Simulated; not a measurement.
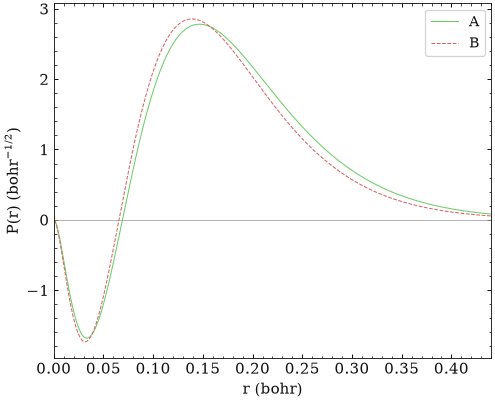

Two nuclei with the same 33 electrons, [Ar] 3d10 4s2 4p3 (4p1/2: 2, 4p3/2: 1), were computed: Pu⁶¹⁺; Th⁵⁷⁺. All numbers are computed, not measured: Dirac Kohn-Sham, PBE, spin-unpolarised, spherical densities, point nucleus (the in-house radial solver).

The plot shows P(r) = r R(r) of the 3p3/2 orbital in both runs (large components where relativistic).

**Assign A and B.**

A is Th⁵⁷⁺ (⟨r⟩ = 0.157 bohr, eigenvalue −7062 eV); B is Pu⁶¹⁺ (⟨r⟩ = 0.149 bohr, eigenvalue −7948 eV). The larger nuclear charge pulls the orbital in.

Timing: two timed runs behind this took 0.11 s of wall time each, on one thread (processor not recorded).
